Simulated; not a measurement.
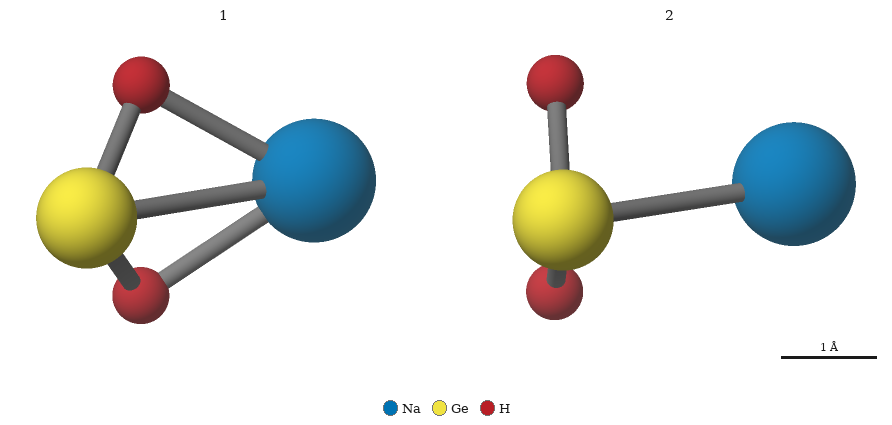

Two geometries of NaGeH2 (multiplicity 2), drawn at one scale. One is the start of a relaxation, the other its converged end. The picture is a ball-and-stick view, seen at a tilt.

Level of theory: UKS PBE0-D4/def2-TZVP. Settings: force threshold 0.005 eV/Å; at most 200 steps.

> Which one is relaxed?

Structure 1 is the relaxed one. The atom that moves furthest after the best rigid fit is the Na atom (0.38 Å). By element the largest moves are Na 0.38 Å, H 0.35 Å, Ge 0.33 Å. Near-neighbour distances that change, for instance: H–Na 2.768 → 2.189 Å, Ge–H 1.674 → 1.656 Å. Bond angles that change, for instance: Na–Ge–H 71.9° → 51.9°, H–Ge–H 86.1° → 88.4°. The energy falls by 0.219 eV in 5 accepted moves (6 points after the start). Largest force component: 0.61 eV/Å at the start, 0.0012 eV/Å at the end. The line search rejected the trial step at point 3 of the run, counted from 0. Cost: 20 s on 2 threads of Intel Xeon Platinum 8259CL @ 2.50GHz, on a shared host.
